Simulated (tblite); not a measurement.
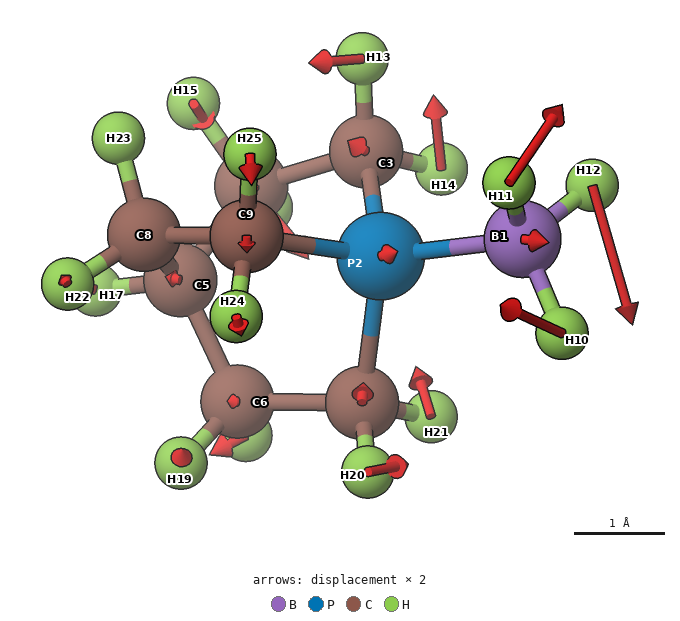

This is a relaxation of C7H16BP. The starting structure is drawn; red arrows show the displacements, 2 times their true length. The two geometries are superimposed by the best rigid fit.

A ball-and-stick model, seen at a tilt.

Theory: tblite 0.8.0, GFN2-xTB geometry optimisation, gas phase. 

**Atoms of which element are displaced furthest, and by how much?**

Hydrogen: up to 0.82 Å, against 0.18 Å for boron.

**What happened in the run?**

The largest move after the best rigid fit is that of an H atom, 0.82 Å. By element the largest moves are H 0.82 Å, B 0.18 Å, C 0.17 Å, P 0.14 Å. Near-neighbour distances that change, for instance: C–P 2.625 → 2.857 Å, C–P 1.802 → 1.841 Å, B–P 1.878 → 1.917 Å, C–H 1.128 → 1.092 Å. Among the angles between lasting bonds that change: H–B–H 105.4° → 113.7°, P–B–H 112.1° → 104.5°, H–B–H 106.3° → 113.7°. Among other motions, torsion angles change about B–P by about 40°, C–C by about 25°. After 71 geometry steps the energy has fallen by 80.0 kJ/mol.

The GFN2-xTB geometry optimisation behind this (25 atoms in its input) took 0.71 s of wall time on one thread of Arm Neoverse V1, with a peak memory of 0.18 GiB. The host was shared with other jobs, which can slow a run.
